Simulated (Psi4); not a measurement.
SiNH4ClO: excited-state calculation

- system: SiNH4ClO, SMILES N[SiH](O)Cl
- method: TDDFT (B3LYP)/cc-pVTZ, RKS (Psi4 1.11)

The geometry comes from this level: PBE0-D4/def2-TZVP.

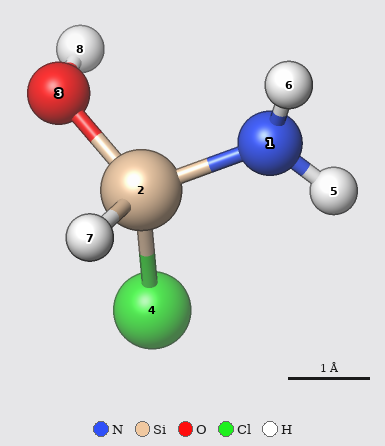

Fig. 1: The structure (ball-and-stick view, seen at a tilt; atoms are numbered from 1 in the order of the input). Bond lengths as drawn: Cl–Si 2.06 Å, H–N 1.01 Å, H–O 0.96 Å, H–Si 1.47 Å, N–Si 1.70 Å and O–Si 1.63 Å.

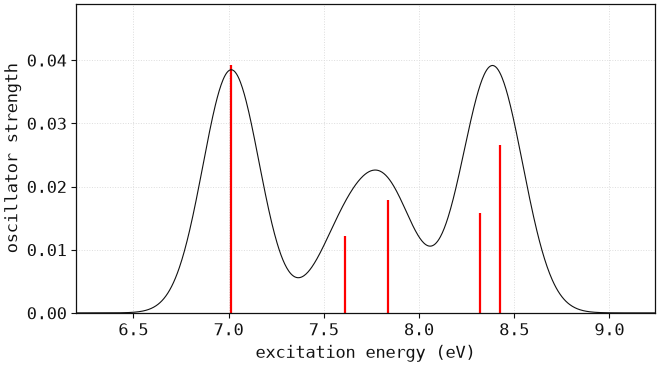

Fig. 2: Computed excitations as sticks (degenerate states added up, dark ones marked on the axis), with a Gaussian envelope of 0.35 eV full width at half maximum, scaled to the tallest. Of the 5 states the lowest lies at 7.01 eV (f = 0.039); the strongest line is at 7.01 eV, or 177 nm (f = 0.039).

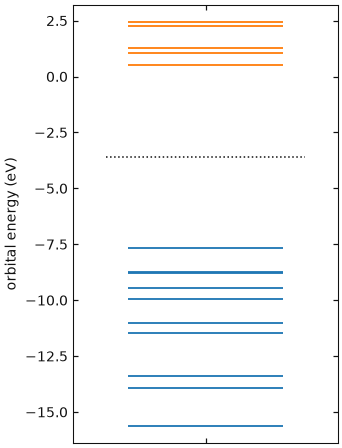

Fig. 3: Orbital energies near the frontier; the dotted line parts filled from empty levels, and levels within 0.02 eV of each other stand side by side. Highest filled −7.65 eV, lowest empty 0.50 eV, 8.15 eV apart.

These pictures come from the run below.

### The input (clh4nosi.dat)
```python
memory 1.6 GB

molecule mol {
  N     -0.749800     0.885600    -0.289000
  Si     0.524400    -0.226200    -0.115300
  O      0.551300    -0.861300     1.386900
  Cl     0.173100    -1.641600    -1.566900
  H     -1.217200     0.998000    -1.172700
  H     -0.806900     1.712400     0.283000
  H      1.896700     0.277200    -0.308600
  H     -0.279500    -1.201200     1.726700
  units angstrom
  symmetry c1
}

set basis cc-pVTZ
set puream true
set scf_type df
set dft_radial_points 99
set dft_spherical_points 590
set save_jk true

from psi4.driver.procrouting.response.scf_response import tdscf_excitations
e_tot, wfn = energy("b3lyp", return_wfn=True)
states = tdscf_excitations(wfn, states=5, tda=False)
```

Launched with:
```bash
psi4 clh4nosi.dat clh4nosi.out -n 1
```

### What the program printed
```
Psi4 1.11 release

   => Loading Basis Set <=

    Name: CC-PVTZ
    Role: ORBITAL
    Keyword: BASIS

         ---------------------------------------------------------
                                   SCF
                              RKS Reference
                        1 Threads,   1525 MiB Core
         ---------------------------------------------------------

  ==> Geometry <==

    Molecular point group: c1
    Full point group: C1

    Geometry (in Angstrom), charge = 0, multiplicity = 1:

       Center              X                  Y                   Z               Mass
    ------------   -----------------  -----------------  -----------------  -----------------
         N           -0.941938212427     1.538429326716     0.116768640075    14.003074004430
         SI           0.332261787573     0.426629326716     0.290468640075    27.976926534650
         O            0.359161787573    -0.208470673284     1.792668640075    15.994914619570
         CL          -0.019038212427    -0.988770673284    -1.161131359925    34.968852682000
         H           -1.409338212427     1.650829326716    -0.766931359925     1.007825032230
         H           -0.999038212427     2.365229326716     0.688768640075     1.007825032230
         H            1.704561787573     0.930029326716     0.097168640075     1.007825032230
         H           -0.471638212427    -0.548370673284     2.132468640075     1.007825032230

  Running in c1 symmetry.

  Rotational constants: A =      0.21839  B =      0.11444  C =      0.08350 [cm^-1]
  Rotational constants: A =   6547.11981  B =   3430.81627  C =   2503.36191 [MHz]
  Nuclear repulsion =  228.759091773363366

  Charge       = 0
  Multiplicity = 1
  Electrons    = 50
  Nalpha       = 25
  Nbeta        = 25

  ==> Algorithm <==

  SCF Algorithm Type is DF.
  DIIS enabled.
  MOM disabled.
  Fractional occupation disabled.
  Guess Type is SAD.
  Energy threshold   = 1.00e-06
  Density threshold  = 1.00e-06
  Integral threshold = 1.00e-12

  ==> Primary Basis <==

  Basis Set: CC-PVTZ
    Blend: CC-PVTZ
    Number of shells: 68
    Number of basis functions: 184
    Number of Cartesian functions: 208
    Spherical Harmonics?: true
    Max angular momentum: 3

  ==> DFT Potential <==

   => LibXC <=

    Version 7.1.2

   => Composite Functional: B3LYP <=

    B3LYP Hyb-GGA Exchange-Correlation Functional

    Deriv               =              1
    GGA                 =           TRUE
    Meta                =          FALSE

    Exchange Hybrid     =           TRUE
    MP2 Hybrid          =          FALSE

   => Exchange Functionals <=

    0.0800   Slater exchange
    0.7200         Becke 88

   => Exact (HF) Exchange <=

    0.2000               HF

   => Correlation Functionals <=

    0.1900   Vosko, Wilk & Nusair (VWN5_RPA)
    0.8100   Lee, Yang & Parr

   => LibXC Density Thresholds  <==

    XC_HYB_GGA_XC_B3LYP:  1.00E-15

   => Molecular Quadrature <=

    Radial Scheme          =       TREUTLER
    Pruning Scheme         =           NONE
    Nuclear Scheme         =       TREUTLER

    Blocking Scheme        =         OCTREE
    BS radius alpha        =              1
    Pruning alpha          =              1
    Radial Points          =             99
    Spherical Points       =            590
    Total Points           =         442257
    Total Blocks           =           3175
    Max Points             =            256
    Max Functions          =            184
    Weights Tolerance      =       1.00E-15

   => Loading Basis Set <=

    Name: (CC-PVTZ AUX)
    Role: JKFIT
    Keyword: DF_BASIS_SCF

  ==> Integral Setup <==

  DFHelper Memory: AOs need 0.139 GiB; user supplied 0.139 GiB.
  SCF_SUBTYPE=INCORE selected. In-core MEM_DF algorithm will be used.
  Using in-core AOs.

  ==> MemDFJK: Density-Fitted J/K Matrices <==

    J tasked:                   Yes
    K tasked:                   Yes
    wK tasked:                   No
    Memory [MiB]:               142
    Algorithm:                 Core
    Schwarz Cutoff:           1E-12
    Mask sparsity (%):       0.6439
    Fitting Condition:        1E-10

   => Auxiliary Basis Set <=

  Basis Set: (CC-PVTZ AUX)
    Blend: CC-PVTZ-JKFIT
    Number of shells: 164
    Number of basis functions: 520
    Number of Cartesian functions: 622
    Spherical Harmonics?: true
    Max angular momentum: 4

  Cached 50.0% of DFT collocation blocks in 0.875 [GiB].

  Minimum eigenvalue in the overlap matrix is 1.4963406646E-03.
  Reciprocal condition number of the overlap matrix is 2.4527902842E-04.
    Using symmetric orthogonalization.

  ==> Pre-Iterations <==

  SCF Guess: Superposition of Atomic Densities via on-the-fly atomic UHF (no occupation information).

   -------------------------
    Irrep   Nso     Nmo
   -------------------------
     A        184     184
   -------------------------
    Total     184     184
   -------------------------

  ==> Iterations <==

                           Total Energy        Delta E     RMS |[F,P]|

   @DF-RKS iter SAD:  -881.88897071683243   -8.81889e+02   0.00000e+00
   @DF-RKS iter   1:  -881.89297435749938   -4.00364e-03   5.98403e-03 ADIIS/DIIS
   @DF-RKS iter   2:  -881.23463788489642    6.58336e-01   8.68418e-03 ADIIS/DIIS
   @DF-RKS iter   3:  -882.32720235808551   -1.09256e+00   8.06256e-04 ADIIS/DIIS
   @DF-RKS iter   4:  -882.33390710266110   -6.70474e-03   4.25349e-04 ADIIS/DIIS
   @DF-RKS iter   5:  -882.33604774482239   -2.14064e-03   1.43170e-04 ADIIS/DIIS
   @DF-RKS iter   6:  -882.33631219333131   -2.64449e-04   2.40024e-05 DIIS
   @DF-RKS iter   7:  -882.33631993458653   -7.74126e-06   4.10244e-06 DIIS
   @DF-RKS iter   8:  -882.33632015997466   -2.25388e-07   1.71051e-06 DIIS
   @DF-RKS iter   9:  -882.33632021203380   -5.20591e-08   3.00920e-07 DIIS
  Energy and wave function converged.

  ==> Post-Iterations <==

   Electrons on quadrature grid:
      Ntotal   =   49.9999996993 ; deviation = -3.007e-07

    Orbital Energies [Eh]
    ---------------------

    Doubly Occupied:

       1A   -101.543061     2A    -66.186129     3A    -19.137999
       4A    -14.307073     5A     -9.450714     6A     -7.210693
       7A     -7.206265     8A     -7.206069     9A     -5.324421
      10A     -3.685378    11A     -3.682939    12A     -3.681369
      13A     -1.018814    14A     -0.866641    15A     -0.818626
      16A     -0.573414    17A     -0.511502    18A     -0.492249
      19A     -0.421045    20A     -0.404613    21A     -0.365062
      22A     -0.347784    23A     -0.323444    24A     -0.320716
      25A     -0.281301

    Virtual:

      26A      0.018299    27A      0.038477    28A      0.046703
      29A      0.082479    30A      0.088966    31A      0.097932
      32A      0.127529    33A      0.184798    34A      0.204222
      35A      0.218276    36A      0.243584    37A      0.255309
      38A      0.264164    39A      0.294547    40A      0.330232
      41A      0.338559    42A      0.363420    43A      0.373284
      44A      0.406402    45A      0.411647    46A      0.451075
      47A      0.480527    48A      0.497178    49A      0.523052
      50A      0.538952    51A      0.557753    52A      0.566812
      53A      0.581123    54A      0.588915    55A      0.634085
      56A      0.665391    57A      0.697454    58A      0.706506
      59A      0.744929    60A      0.749896    61A      0.768914
      62A      0.790741    63A      0.850825    64A      0.886609
      65A      0.915862    66A      0.956673    67A      0.968051
      68A      0.995398    69A      1.002579    70A      1.027896
      71A      1.062453    72A      1.117032    73A      1.122928
      74A      1.145778    75A      1.225099    76A      1.236767
      77A      1.253506    78A      1.266966    79A      1.296709
      80A      1.308530    81A      1.346117    82A      1.377175
      83A      1.408636    84A      1.473951    85A      1.504460
      86A      1.529766    87A      1.588183    88A      1.658117
      89A      1.707178    90A      1.736980    91A      1.761334
      92A      1.894151    93A      1.930149    94A      1.937135
      95A      1.944920    96A      1.962764    97A      2.030667
      98A      2.034604    99A      2.074508   100A      2.089717
     101A      2.122159   102A      2.137332   103A      2.194711
     104A      2.208315   105A      2.241848   106A      2.258092
     107A      2.278667   108A      2.282017   109A      2.364689
     110A      2.386164   111A      2.467442   112A      2.496894
     113A      2.594330   114A      2.654811   115A      2.704438
     116A      2.745836   117A      2.851600   118A      3.013638
     119A      3.116155   120A      3.162332   121A      3.212930
     122A      3.232243   123A      3.238235   124A      3.264444
     125A      3.290126   126A      3.354739   127A      3.386742
     128A      3.432882   129A      3.481093   130A      3.528772
     131A      3.590525   132A      3.601907   133A      3.613181
     134A      3.641089   135A      3.714490   136A      3.740957
     137A      3.755212   138A      3.778988   139A      3.856568
     140A      3.899086   141A      3.938765   142A      3.989306
     143A      4.000335   144A      4.030527   145A      4.049794
     146A      4.073523   147A      4.120488   148A      4.159705
     149A      4.182441   150A      4.213120   151A      4.320070
     152A      4.357827   153A      4.389519   154A      4.463810
     155A      4.573307   156A      4.603092   157A      4.727931
     158A      4.762361   159A      4.945414   160A      5.008903
     161A      5.079202   162A      5.148518   163A      5.219348
     164A      5.235474   165A      5.455267   166A      5.475156
     167A      5.515355   168A      5.585942   169A      5.649225
     170A      5.698265   171A      5.707275   172A      5.886610
     173A      6.033510   174A      6.434344   175A      6.528262
     176A      6.571430   177A      6.577734   178A      6.659281
     179A      6.689620   180A      6.797284   181A      7.043058
     182A      7.232157   183A     11.187637   184A     12.018168

    Final Occupation by Irrep:
              A
    DOCC [    25 ]
    NA   [    25 ]
    NB   [    25 ]

  @DF-RKS Final Energy:  -882.33632021203380

   => Energetics <=

    Nuclear Repulsion Energy =            228.7590917733633660
    One-Electron Energy =               -1673.3121486456195726
    Two-Electron Energy =                 615.7122700672622386
    DFT Exchange-Correlation Energy =     -53.4955334070399644
    Empirical Dispersion Energy =           0.0000000000000000
    VV10 Nonlocal Energy =                  0.0000000000000000
    Total Energy =                       -882.3363202120337974

Computation Completed

Properties will be evaluated at   0.000000,   0.000000,   0.000000 [a0]

Properties computed using the SCF density matrix

 Multipole Moments:

 ------------------------------------------------------------------------------------
     Multipole            Electronic (a.u.)      Nuclear  (a.u.)        Total (a.u.)
 ------------------------------------------------------------------------------------

 L = 1.  Multiply by 2.5417464519 to convert [e a0] to [Debye]
 Dipole X            :          0.4190839           -1.0728176           -0.6537337
 Dipole Y            :         -4.2996714            5.0317101            0.7320387
 Dipole Z            :         -2.8433578            3.0944870            0.2511292
 Magnitude           :                                                    1.0130717

 ------------------------------------------------------------------------------------

	total time  =         53 seconds =       0.88 minutes

******************************************************************************************
**********                               WARNING                                **********
**********       The names of excited state variables changed between 1.5       **********
**********     and 1.6. For a quick solution, remove the symmetry specifier     **********
**********   from the variable name. For full details, see 'Notes on Psivars'   **********
**********                        in the documentation.                         **********
******************************************************************************************

         ---------------------------------------------------------
                         TDSCF excitation energies
         ---------------------------------------------------------

  ==> Options <==

     Residual threshold  : 1.0000e-04
     Initial guess       : denominators
     Reference           : RHF
     Solver type         : RPA (Hamiltonian)

  ==> Requested Excitations <==

      5 singlet states with A symmetry

  ==> Seeking the lowest 5 singlet states with A symmetry

                        Generalized Hamiltonian Solver

  ==> Options <==

    Max number of iterations        = 60
    Eigenvector tolerance           = 1.0000e-04
    Max number of expansion vectors = 1000

  => Iterations <=
                              Max[D[value]]     Max[|R|]   # vectors
  HamiltonianSolver iter   1:   3.11041e-01  1.29530e-01     20
  HamiltonianSolver iter   2:   4.13527e-03  5.08898e-02     30
  HamiltonianSolver iter   3:   2.04816e-04  1.62440e-02     40
  HamiltonianSolver iter   4:   2.06095e-05  5.64369e-03     50
  HamiltonianSolver iter   5:   2.45466e-06  2.27430e-03     60
  HamiltonianSolver iter   6:   3.83427e-07  8.27681e-04     70
  HamiltonianSolver iter   7:   4.70229e-08  3.19384e-04     80
  HamiltonianSolver iter   8:   6.09238e-09  1.28555e-04     90
  HamiltonianSolver iter   9:   9.32078e-10  7.28374e-05     94      Converged

******************************************************************************************
**********                               WARNING                                **********
**********  Length-gauge rotatory strengths are **NOT** gauge-origin invariant  **********
******************************************************************************************

                                    Excitation Energy         Total Energy        Oscillator Strength             Rotatory Strength
     #   Sym: GS->ES (Trans)        au              eV              au          au (length)    au (velocity)    au (length)    au (velocity)
    ---- -------------------- --------------- --------------- --------------- --------------- --------------- --------------- ---------------
     1        A->A (1 A)       0.25776         7.01409        -882.07856       0.0392          0.0578          0.0334          0.0408
     2        A->A (1 A)       0.27966         7.60994        -882.05666       0.0122          0.0141         -0.0077         -0.0141
     3        A->A (1 A)       0.28801         7.83706        -882.04831       0.0179          0.0156         -0.0143         -0.0056
     4        A->A (1 A)       0.30568         8.31787        -882.03064       0.0158          0.0188          0.0069          0.0128
     5        A->A (1 A)       0.30958         8.42410        -882.02674       0.0265          0.0242         -0.0230         -0.0218

Contributing excitations and de-excitations
Only contributions with abs(coeff) > 1.00e-01 will be printed:

Excited State    1 (1 A):   0.25776 au   176.76 nm f = 0.0392
  Sums of squares: Xssq =  1.000782e+00; Yssq =  7.820953e-04; Xssq - Yssq =  1.000000e+00
     25a  ->  26a     0.965320 (93.184%)
     25a  ->  27a     0.221978 ( 4.927%)
     25a  ->  28a     0.101254 ( 1.025%)

Excited State    2 (1 A):   0.27966 au   162.92 nm f = 0.0122
  Sums of squares: Xssq =  1.000460e+00; Yssq =  4.598597e-04; Xssq - Yssq =  1.000000e+00
     25a  ->  26a    -0.103144 ( 1.064%)
     25a  ->  27a     0.740032 (54.765%)
     25a  ->  28a    -0.643415 (41.398%)
     25a  ->  29a    -0.108107 ( 1.169%)

Excited State    3 (1 A):   0.28801 au   158.20 nm f = 0.0179
  Sums of squares: Xssq =  1.000755e+00; Yssq =  7.546138e-04; Xssq - Yssq =  1.000000e+00
     25a  ->  26a     0.222748 ( 4.962%)
     25a  ->  27a    -0.613455 (37.633%)
     25a  ->  28a    -0.739491 (54.685%)

Excited State    4 (1 A):   0.30568 au   149.06 nm f = 0.0158
  Sums of squares: Xssq =  1.000241e+00; Yssq =  2.414528e-04; Xssq - Yssq =  1.000000e+00
     22a  ->  26a     0.243562 ( 5.932%)
     22a  ->  27a    -0.135411 ( 1.834%)
     23a  ->  26a    -0.928814 (86.270%)
     23a  ->  27a     0.163735 ( 2.681%)
     24a  ->  26a     0.108189 ( 1.170%)

Excited State    5 (1 A):   0.30958 au   147.18 nm f = 0.0265
  Sums of squares: Xssq =  1.000292e+00; Yssq =  2.915078e-04; Xssq - Yssq =  1.000000e+00
     23a  ->  26a    -0.107948 ( 1.165%)
     23a  ->  27a     0.112453 ( 1.265%)
     24a  ->  26a    -0.969044 (93.905%)

******************************************************************************************
**********                               WARNING                                **********
**********       The names of excited state variables changed between 1.5       **********
**********     and 1.6. For a quick solution, remove the symmetry specifier     **********
**********   from the variable name. For full details, see 'Notes on Psivars'   **********
**********                        in the documentation.                         **********
******************************************************************************************

    Psi4 run time: 0:05:37.46
```

### Results in brief

```csv
quantity,value
outcome,converged
total energy,−882.336320 hartree
basis functions,184
HOMO,−7.65 eV
LUMO,0.50 eV
dipole moment,2.57 D
lowest excitation,7.01 eV
hardware,"1 thread of Intel Xeon @ 2.90GHz (Ice Lake), 16 GiB of memory available, shared host"
wall time,5.7 min
peak memory,1.4 GiB
```
